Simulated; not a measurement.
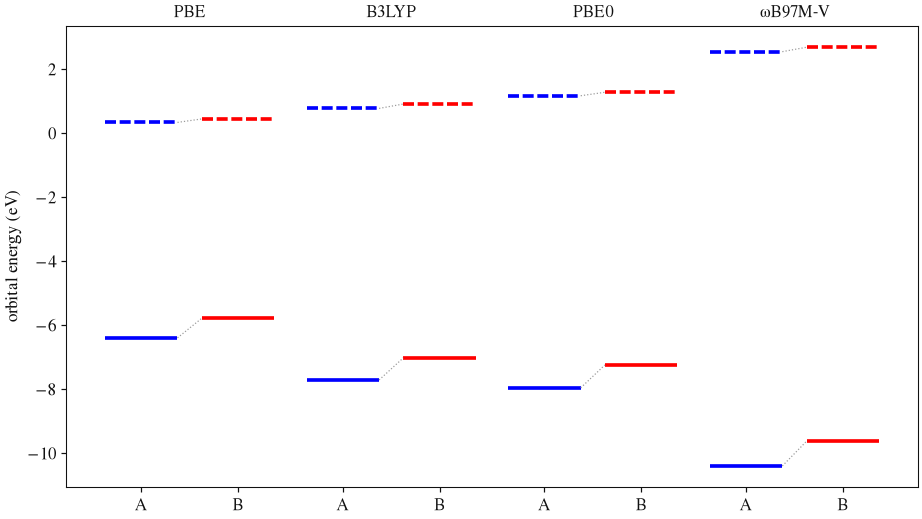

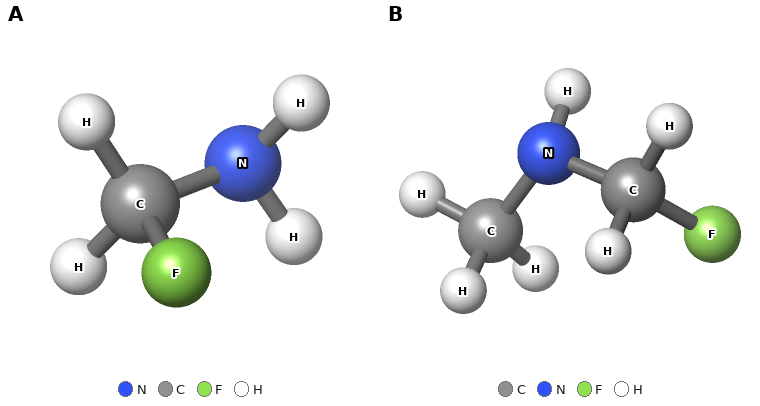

One change: A, CH₄FN (SMILES NCF), becomes B, C₂H₆FN (SMILES CNCF). H on N is replaced by CH₃. HOMO (solid) and LUMO (dashed) computed in def2-TZVPP at PBE0-D4/def2-TZVP geometries, both minima by their frequencies, gas phase. Empty levels above zero depend strongly on the basis.

Question: What does the change do to HOMO and LUMO?

Answer: PBE: the HOMO rises by 0.61 eV, the LUMO rises by 0.11 eV, and the separation goes from 6.73 to 6.23 eV. B3LYP: the HOMO rises by 0.69 eV, the LUMO rises by 0.14 eV, and the separation goes from 8.49 to 7.93 eV. PBE0: the HOMO rises by 0.72 eV, the LUMO rises by 0.11 eV, and the separation goes from 9.13 to 8.52 eV. ωB97M-V: the HOMO rises by 0.77 eV, the LUMO rises by 0.14 eV, and the separation goes from 12.95 to 12.31 eV.

Question: Do the functionals agree on the effect?

Answer: They agree on the direction for both levels; the HOMO shift lies between 0.61 and 0.77 eV and the LUMO shift between 0.11 and 0.14 eV, while the separations themselves differ by up to 6.2 eV between functionals.

Known limits of this run: one conformer of each flexible molecule.
